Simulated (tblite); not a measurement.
**C₃H₈Br₂GeO: frequency calculation**

C₃H₈Br₂GeO, SMILES CC(C)=O.[Br][GeH2][Br], computed with GFN2-xTB harmonic vibrations, gas phase (tblite 0.8.0).

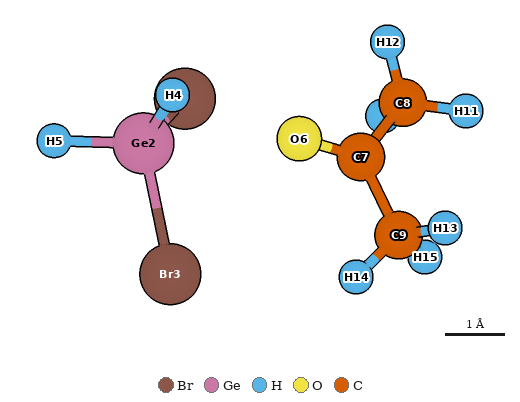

Fig. 1: The input geometry (ball-and-stick view, seen at a tilt; atoms are numbered from 1 in the order of the input). Sticks mark near contacts. Bond lengths as drawn: Br–Ge 2.29 Å, C–C 1.50 Å, C–H 1.09 Å, C–O 1.21 Å and Ge–H 1.50 to 1.53 Å.

### Input file
```
{"job": {"kind": "ir", "xc": "GFN2-xTB", "basis": "xTB"}, "charge": 0, "multiplicity": 1}
Br    -1.669120     1.269557    -0.263796
Ge    -0.052368    -0.350639    -0.270656
Br     1.938479     0.516086    -0.988238
H      0.054947    -1.093048     1.028687
H     -0.477666    -1.271200    -1.415459
O      0.635567     1.116154     1.861940
C      0.805822     2.258341     2.236818
C     -0.308742     3.067369     2.824596
C      2.131941     2.945387     2.123339
H     -0.778138     3.616369     2.006953
H      0.055762     3.780544     3.557442
H     -1.067252     2.420662     3.258483
H      2.625454     2.907055     3.094070
H      2.762498     2.442126     1.394210
H      2.000545     3.989127     1.852284
```

The first line tells a small driver script what to run in tblite; the rest is the geometry in Å.

Run on 1 CPU thread, shared host.

Command:
```bash
OMP_NUM_THREADS=1 python <driver script> task.json out
```

### Log
```
mode    cm-1     km/mol
  1      17.4      0.90
  2      46.1      5.68
  3      53.0      3.67
  4      64.8      4.33
  5      77.1      3.68
  6      81.5      1.71
  7     112.7     18.17
  8     130.8      4.74
  9     144.9     20.25
 10     265.5     17.37
 11     296.4      7.59
 12     387.6     10.87
 13     483.3      0.98
 14     522.3     13.73
 15     524.5     66.72
 16     540.4    102.75
 17     690.3    560.27
 18     814.7    200.42
 19     842.8     25.67
 20     879.7      1.28
 21     956.4      5.44
 22    1050.0     43.84
 23    1069.7      3.16
 24    1220.3    112.93
 25    1366.7     58.88
 26    1370.7     62.88
 27    1435.5     17.22
 28    1438.5     13.54
 29    1449.8      4.77
 30    1451.8     15.44
 31    1726.6    438.07
 32    1776.2    188.69
 33    1948.5    236.05
 34    3002.7      3.71
 35    3012.2      1.76
 36    3047.1      1.75
 37    3049.2      1.55
 38    3056.5      5.07
 39    3061.6     19.25
ZPE 259.984  H(298)-E 294.866  G(298)-E 154.030 kJ/mol  S 472.37 J/(mol K)
```

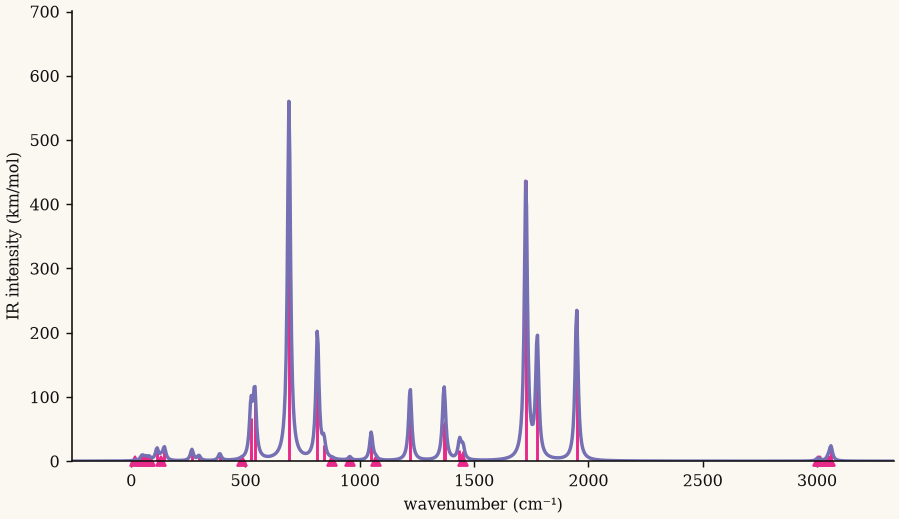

Fig. 2: Harmonic infrared spectrum, unscaled: sticks (degenerate modes added up, dark ones marked on the axis) with a Lorentzian envelope of 16 cm⁻¹ full width, scaled to the tallest stick. 39 modes from 17 to 3062 cm⁻¹, none imaginary. The strongest line is at 690 cm⁻¹ (560 km/mol).

### Summary

- outcome: converged
- total energy: −674.0027 eV
- zero-point energy: 62.1380 kcal/mol
- wall time: 1.2 s
- peak memory: 0.33 GiB

Hardware used: one thread of Intel Xeon Platinum 8259CL. The machine was shared with other jobs.
